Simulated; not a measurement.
Run report: Mg$_{64}$Si$_{32}$O, geometry relaxation (part 1 of 3)

Mg$_{64}$Si$_{32}$O (defect cell, 97 atoms in the cell), computed with DFT, PBEsol, PAW, plane waves.

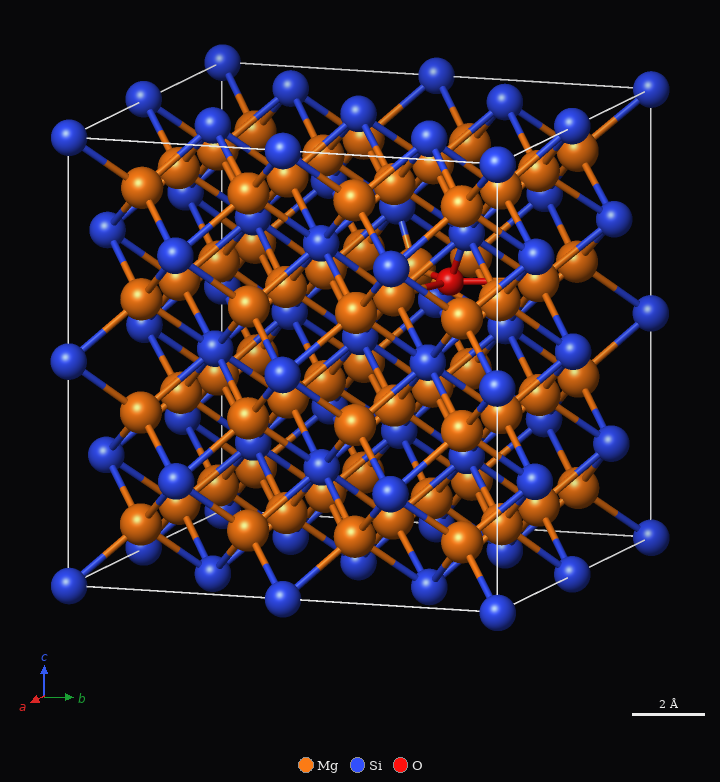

Figure 1. The structure as given in the input (ball-and-stick view of the cell of the calculation, seen slightly off an axis). An atom can appear more than once, as a periodic image.

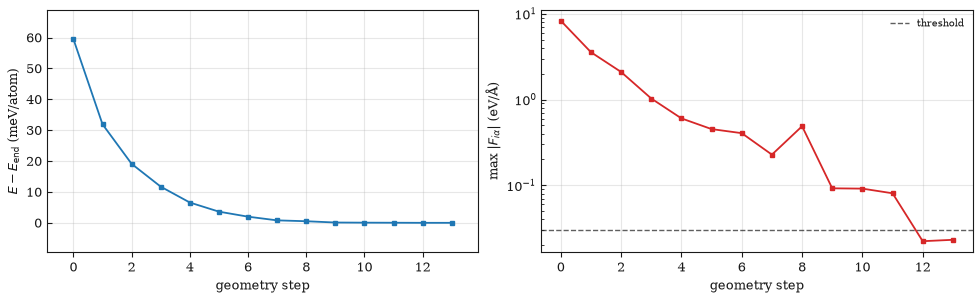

Figure 2. Progress of the relaxation, step by step (the first geometry is step 0 here and step 1 in the log).

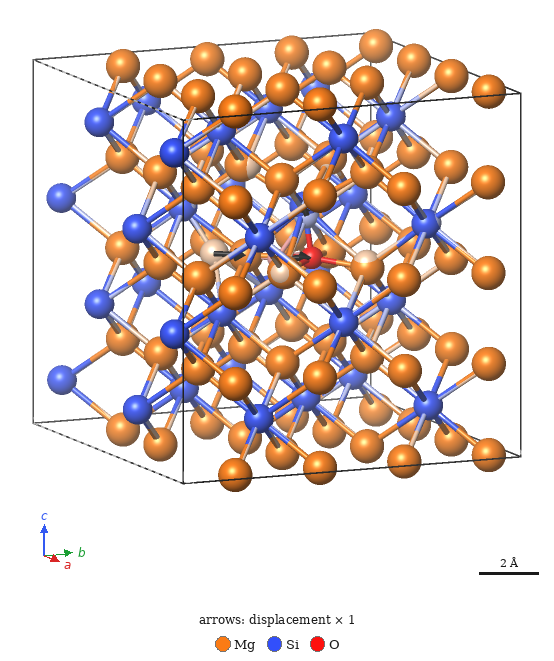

Figure 3. Start (faint) and end (solid) with the displacements as black arrows, at true length (ball-and-stick view of the cell of the calculation (origin shifted), seen slightly off an axis). The largest move is that of O97, 1.28 Å. Largest moves by element: O 1.28 Å, Mg 1.16 Å, Si 0.34 Å. The cell stays as it was. Distances before and after: Mg16–O97 3.318 → 2.052 Å, Mg4–Si96 3.721 → 2.823 Å, Mg4–Si84 1.915 → 2.789 Å, Mg16–Si96 2.703 → 3.056 Å. New bonds form: Mg16–O97 (3.32 → 2.05 Å), Mg4–Si96 (3.72 → 2.82 Å). Among the angles that change: Mg4–O97–Si96 124.9° → 82.9°, Mg32–O97–Mg44 129.1° → 167.1°, Mg4–O97–Mg32 116.0° → 84.9°. Over 13 geometry steps the energy falls by 59.5 meV per atom. Largest force component: 8.3 eV/Å at the start, 0.023 eV/Å at the end. (Atoms are counted from 1 in the order of the input.)

The input that produced these results follows, with the program's output.

**Input**
```yaml
crystal:
  lattice:
    - [12.649498, 0.000000, 0.000000]
    - [0.000000, 12.649498, 0.000000]
    - [0.000000, 0.000000, 12.649498]
  atoms:
    - { symbol: Mg, position: [0.375471, 0.124910, 0.125346] }
    - { symbol: Mg, position: [0.372910, 0.126405, 0.624787] }
    - { symbol: Mg, position: [0.375830, 0.623949, 0.126643] }
    - { symbol: Mg, position: [0.311246, 0.561261, 0.626156] }
    - { symbol: Mg, position: [0.875144, 0.124358, 0.122567] }
    - { symbol: Mg, position: [0.874108, 0.125069, 0.624705] }
    - { symbol: Mg, position: [0.875766, 0.623707, 0.125266] }
    - { symbol: Mg, position: [0.874426, 0.626216, 0.624516] }
    - { symbol: Mg, position: [0.125454, 0.374571, 0.127295] }
    - { symbol: Mg, position: [0.126256, 0.376568, 0.624234] }
    - { symbol: Mg, position: [0.126448, 0.876420, 0.123574] }
    - { symbol: Mg, position: [0.125941, 0.873431, 0.627963] }
    - { symbol: Mg, position: [0.628659, 0.375717, 0.121758] }
    - { symbol: Mg, position: [0.623815, 0.372902, 0.625192] }
    - { symbol: Mg, position: [0.624749, 0.876377, 0.126347] }
    - { symbol: Mg, position: [0.627514, 0.872515, 0.626237] }
    - { symbol: Mg, position: [0.124706, 0.126907, 0.374170] }
    - { symbol: Mg, position: [0.128674, 0.124284, 0.874172] }
    - { symbol: Mg, position: [0.124414, 0.624915, 0.373835] }
    - { symbol: Mg, position: [0.124698, 0.622961, 0.874978] }
    - { symbol: Mg, position: [0.622835, 0.127397, 0.374149] }
    - { symbol: Mg, position: [0.626196, 0.123605, 0.875707] }
    - { symbol: Mg, position: [0.626740, 0.626626, 0.376242] }
    - { symbol: Mg, position: [0.626071, 0.626404, 0.870433] }
    - { symbol: Mg, position: [0.124394, 0.124081, 0.123927] }
    - { symbol: Mg, position: [0.124107, 0.121923, 0.624867] }
    - { symbol: Mg, position: [0.122279, 0.626726, 0.126332] }
    - { symbol: Mg, position: [0.123985, 0.625920, 0.623959] }
    - { symbol: Mg, position: [0.623900, 0.124405, 0.126490] }
    - { symbol: Mg, position: [0.625735, 0.124771, 0.626620] }
    - { symbol: Mg, position: [0.626343, 0.623476, 0.124148] }
    - { symbol: Mg, position: [0.626106, 0.625259, 0.621964] }
    - { symbol: Mg, position: [0.378645, 0.375611, 0.373918] }
    - { symbol: Mg, position: [0.375816, 0.371185, 0.876397] }
    - { symbol: Mg, position: [0.374200, 0.874551, 0.372480] }
    - { symbol: Mg, position: [0.375811, 0.873646, 0.872456] }
    - { symbol: Mg, position: [0.875296, 0.374711, 0.374267] }
    - { symbol: Mg, position: [0.875551, 0.375401, 0.876197] }
    - { symbol: Mg, position: [0.876417, 0.874044, 0.376113] }
    - { symbol: Mg, position: [0.874179, 0.872684, 0.876892] }
    - { symbol: Mg, position: [0.377610, 0.376760, 0.126997] }
    - { symbol: Mg, position: [0.372623, 0.375798, 0.624407] }
    - { symbol: Mg, position: [0.372940, 0.872953, 0.125312] }
    - { symbol: Mg, position: [0.373089, 0.871721, 0.626288] }
    - { symbol: Mg, position: [0.875370, 0.374638, 0.123920] }
    - { symbol: Mg, position: [0.870286, 0.374567, 0.623042] }
    - { symbol: Mg, position: [0.878224, 0.875053, 0.128364] }
    - { symbol: Mg, position: [0.877128, 0.874314, 0.627452] }
    - { symbol: Mg, position: [0.377591, 0.126054, 0.373547] }
    - { symbol: Mg, position: [0.376637, 0.124980, 0.875459] }
    - { symbol: Mg, position: [0.375674, 0.625645, 0.376273] }
    - { symbol: Mg, position: [0.377045, 0.627702, 0.875099] }
    - { symbol: Mg, position: [0.876831, 0.125030, 0.372490] }
    - { symbol: Mg, position: [0.875956, 0.127578, 0.873844] }
    - { symbol: Mg, position: [0.873389, 0.623694, 0.373876] }
    - { symbol: Mg, position: [0.876809, 0.622949, 0.875880] }
    - { symbol: Mg, position: [0.124003, 0.376066, 0.374388] }
    - { symbol: Mg, position: [0.125281, 0.375537, 0.872554] }
    - { symbol: Mg, position: [0.124917, 0.876094, 0.371803] }
    - { symbol: Mg, position: [0.124321, 0.874302, 0.875205] }
    - { symbol: Mg, position: [0.622510, 0.377053, 0.378639] }
    - { symbol: Mg, position: [0.626416, 0.377546, 0.872251] }
    - { symbol: Mg, position: [0.627189, 0.876574, 0.374540] }
    - { symbol: Mg, position: [0.623258, 0.874046, 0.874596] }
    - { symbol: Si, position: [0.001082, 0.002044, 0.998945] }
    - { symbol: Si, position: [0.999262, 0.000396, 0.499229] }
    - { symbol: Si, position: [0.000292, 0.500783, 0.999213] }
    - { symbol: Si, position: [0.999326, 0.499339, 0.499316] }
    - { symbol: Si, position: [0.502724, 0.997438, 0.001184] }
    - { symbol: Si, position: [0.502235, 0.999167, 0.497904] }
    - { symbol: Si, position: [0.501937, 0.498466, 0.998438] }
    - { symbol: Si, position: [0.499397, 0.501197, 0.500588] }
    - { symbol: Si, position: [0.248526, 0.249457, 0.997480] }
    - { symbol: Si, position: [0.252505, 0.248395, 0.500065] }
    - { symbol: Si, position: [0.251017, 0.750054, 0.997795] }
    - { symbol: Si, position: [0.248658, 0.750695, 0.497855] }
    - { symbol: Si, position: [0.749957, 0.247540, 0.999013] }
    - { symbol: Si, position: [0.749541, 0.252651, 0.501373] }
    - { symbol: Si, position: [0.747901, 0.751614, 0.999374] }
    - { symbol: Si, position: [0.750076, 0.748984, 0.500095] }
    - { symbol: Si, position: [0.251121, 0.998432, 0.250613] }
    - { symbol: Si, position: [0.246116, 0.003294, 0.750667] }
    - { symbol: Si, position: [0.247672, 0.502217, 0.249327] }
    - { symbol: Si, position: [0.251190, 0.498876, 0.750342] }
    - { symbol: Si, position: [0.751234, 0.999214, 0.249406] }
    - { symbol: Si, position: [0.749460, 0.001588, 0.751002] }
    - { symbol: Si, position: [0.749582, 0.501257, 0.251396] }
    - { symbol: Si, position: [0.749708, 0.499760, 0.751116] }
    - { symbol: Si, position: [0.999172, 0.251180, 0.247019] }
    - { symbol: Si, position: [0.001458, 0.250124, 0.750714] }
    - { symbol: Si, position: [0.999630, 0.751283, 0.248588] }
    - { symbol: Si, position: [0.000683, 0.753206, 0.751178] }
    - { symbol: Si, position: [0.501665, 0.252497, 0.250556] }
    - { symbol: Si, position: [0.499155, 0.251254, 0.752717] }
    - { symbol: Si, position: [0.500370, 0.750374, 0.250147] }
    - { symbol: Si, position: [0.500825, 0.750530, 0.747651] }
    - { symbol: O, position: [0.439660, 0.689481, 0.625122] }
  symmetry: { detect: false }
kpoints:
  mp_grid: { grid: [1, 1, 1], shift: [0.25, 0.25, 0.25] }
hamiltonian:
  xc: pbesol
scf:
  occupations: { method: fermi_dirac, width: 0.01 }
relax:
  f_tol: 0.03
  max_steps: 80
  escape_saddle: false
  adjacent_minimum: "off"
output:
  forces: true
  eigenvalues: true
  populations: true
  write_density: true
  write_potential: true
  elf: true
  volumetric_format: npy
```

Launched with:
```bash
dft run in.yaml --threads 4 --pin off --max-ram 42750MiB --runs-dir r --events-out ev --progress --plain --backend cuda --devices 0, --max-vram 37GiB
```

**What the program printed**
```
Pseudopotentials: kind: paw
Functional definition: PBEsol
  exchange = pbesol_x
  correlation = pbesol_c
Crystal: 97 atoms, lattice volume = 2024.044 Å³
Basis set: ecut = 420 eV, 39607 PW (Γ), exchange–correlation on 180×180×180 points (8 copies of the dense FFT grid, shifted against one another)
Bands: 484, of which v1, the nominal top of the filled ones, is band 387 counted from 1 (386 counted from 0)
Symmetry: 1 space group operations
k-points: 1
Non-local potential: Mg, projectors of the file, l = 0: 3, l = 1: 2, l = 2: 1
Non-local potential: Si, projectors of the file, l = 0: 2, l = 1: 2, l = 2: 2
Non-local potential: O, projectors of the file, l = 0: 2, l = 1: 2, l = 2: 1
PAW form: soft (Blöchl's): semilocal exchange-correlation on the pseudo side does not see the compensation charge
PAW frozen core: Mg, regenerated for the run's functional, and the local potential with it (the file was generated under x = pbe(κ = 0.804, μ = 0.2195149727645171), c = pbe(β = 0.06672455060314922))
PAW frozen core: Si, regenerated for the run's functional, and the local potential with it (the file was generated under x = pbe(κ = 0.804, μ = 0.2195149727645171), c = pbe(β = 0.06672455060314922))
PAW frozen core: O, regenerated for the run's functional, and the local potential with it (the file was generated under x = pbe(κ = 0.804, μ = 0.2195149727645171), c = pbe(β = 0.06672455060314922))
PAW one-centre angular grid: Mg, 110 points (default); XC on 64 Gauss nodes
PAW one-centre angular grid: Si, 110 points (default); XC on 64 Gauss nodes
PAW one-centre angular grid: O, 110 points (default); XC on 64 Gauss nodes
Initial density: superposition of atomic densities (neutral atoms: chi_scale 0, normalization atom), corrected by the library's trained network
Initial wavefunctions: pseudopotential atomic-orbital guess
Functional: x = pbesol(κ = 0.804, μ = 0.12345679012345678), c = pbesol(β = 0.046)
SCF iter   1: F=—  HF=-142830.218817 eV  |F-HF|=—  |Δ(HF+E_count)|=         —  Δρ=6.32e-3  dr2=1.75e0  ethr=1.77e-3  ⟨swp⟩=5.0  Hψ=1636  notcnv=0  defer=77
preconditioner: auto → Resta (q_TF=auto, 2.324 Å⁻¹)  ε∞=5.3  [insulator: Δε(μ)=0.227 eV  Ē_g=6.384 eV  σ=0.010 eV  W_gap=1.00  n_scr=436 (ndim 8)  ℏωp=13.3 eV  f_vac=0.010  D(μ)=0.00/eV (n_scr^D=0)  ε∞_Penn≈5.3]
SCF iter   2: F=—  HF=-142829.836571 eV  |F-HF|=—  |Δ(HF+E_count)|=   3.82e-1  Δρ=3.36e-3  dr2=4.84e-1  ethr=2.27e-4  ⟨swp⟩=2.0  Hψ=695  notcnv=0  defer=90
SCF iter   3: F=—  HF=-142829.775101 eV  |F-HF|=—  |Δ(HF+E_count)|=   6.15e-2  Δρ=4.11e-3  dr2=3.87e-1  ethr=6.26e-5  ⟨swp⟩=3.0  Hψ=537  notcnv=0  defer=90
SCF iter   4: F=—  HF=-142829.717277 eV  |F-HF|=—  |Δ(HF+E_count)|=   5.78e-2  Δρ=5.91e-4  dr2=1.09e-2  ethr=5.01e-5  ⟨swp⟩=3.0  Hψ=536  notcnv=0  defer=90
SCF iter   5: F=—  HF=-142829.717984 eV  |F-HF|=—  |Δ(HF+E_count)|=   7.07e-4  Δρ=1.60e-4  dr2=9.93e-4  ethr=1.41e-6  ⟨swp⟩=2.0  Hψ=606  notcnv=0  defer=90
SCF iter   6: F=—  HF=-142829.718039 eV  |F-HF|=—  |Δ(HF+E_count)|=   5.50e-5  Δρ=4.24e-5  dr2=6.48e-5  ethr=1.28e-7  ⟨swp⟩=2.0  Hψ=719  notcnv=0  defer=90
SCF iter   7: F=-142829.718053 eV  HF=-142829.718055 eV  |F-HF|=1.95e-6  |Δ(HF+E_count)|=   1.60e-5  Δρ=1.34e-5  dr2=5.17e-6  ethr=2.91e-9  ⟨swp⟩=26.0  Hψ=5789  notcnv=0
SCF 1 converged in 7 iterations: F = -142829.718053 eV  dr2 = 5.17e-6
  greatest PAW one-centre occupation: 1.001 electrons in one spin orbital (limit 2), on the Mg atom at site 3 (counted from 0), in its partial waves of l = 1
relax step   1: F+E_penalty+E_count = -142829.71805319 eV  Δ(F+E_penalty+E_count) = +0.000e0 eV  max|allowed force component| = 8.285e0 eV/Å  Δτ_max = 0.0000 Å  (7 SCF iters, dr2 threshold 2.25e-5 eV, accepted)
Initial density: handed on by an earlier stage of this run
Initial wavefunctions: those handed on with the density
iter 1 solved again at ethr=3.24e-5 eV; its pass at ethr=3.10e-3 eV (dr2=2.50e-1 eV) is discarded
SCF iter   1: F=—  HF=-142832.453801 eV  |F-HF|=—  |Δ(HF+E_count)|=         —  Δρ=2.77e-3  dr2=2.45e-1  ethr=3.24e-5  ⟨swp⟩=2.0  Hψ=1575  notcnv=0  defer=90
preconditioner: auto → Resta (q_TF=auto, 2.324 Å⁻¹)  ε∞=5.3  [insulator: Δε(μ)=0.358 eV  Ē_g=6.412 eV  σ=0.010 eV  W_gap=1.00  n_scr=436 (ndim 8)  ℏωp=13.3 eV  f_vac=0.003  D(μ)=0.00/eV (n_scr^D=0)  ε∞_Penn≈5.3]
SCF iter   2: F=—  HF=-142832.403293 eV  |F-HF|=—  |Δ(HF+E_count)|=   5.05e-2  Δρ=1.25e-3  dr2=4.48e-2  ethr=3.17e-5  ⟨swp⟩=2.0  Hψ=532  notcnv=0  defer=90
SCF iter   3: F=—  HF=-142832.394127 eV  |F-HF|=—  |Δ(HF+E_count)|=   9.17e-3  Δρ=2.15e-4  dr2=1.05e-3  ethr=5.78e-6  ⟨swp⟩=3.0  Hψ=554  notcnv=0  defer=90
SCF iter   4: F=—  HF=-142832.393993 eV  |F-HF|=—  |Δ(HF+E_count)|=   1.34e-4  Δρ=5.55e-5  dr2=9.64e-5  ethr=1.35e-7  ⟨swp⟩=2.0  Hψ=810  notcnv=0  defer=90
iter 5 did not close the SCF: its close was put off for the readings that it lacked (scf_convergence_deferred on its scf_iter line)
SCF iter   5: F=-142832.393980 eV  HF=-142832.393982 eV  |F-HF|=2.58e-6  |Δ(HF+E_count)|=   1.04e-5  Δρ=1.07e-5  dr2=5.97e-6  ethr=1.25e-8  ⟨swp⟩=2.0  Hψ=718  notcnv=0  defer=90
SCF iter   6: F=-142832.393982 eV  HF=-142832.393982 eV  |F-HF|=2.26e-7  |Δ(HF+E_count)|=   2.27e-7  Δρ=3.36e-6  dr2=6.03e-7  ethr=7.72e-10  ⟨swp⟩=17.0  Hψ=4058  notcnv=0
SCF 2 converged in 6 iterations: F = -142832.393982 eV  dr2 = 6.03e-7
  greatest PAW one-centre occupation: 1.000 electrons in one spin orbital (limit 2), on the Mg atom at site 3 (counted from 0), in its partial waves of l = 0
relax step   2: F+E_penalty+E_count = -142832.39398186 eV  Δ(F+E_penalty+E_count) = -2.676e0 eV  max|allowed force component| = 3.559e0 eV/Å  Δτ_max = 0.1945 Å  (6 SCF iters, dr2 threshold 1.00e-4 eV, accepted)
```

The PBEsol relaxation behind this (97 atoms in its input) took 20 s of wall time on one NVIDIA H100 GPU, with 4 threads of AMD EPYC 7R13. The host was shared, so the time is rough. The program was a development build.
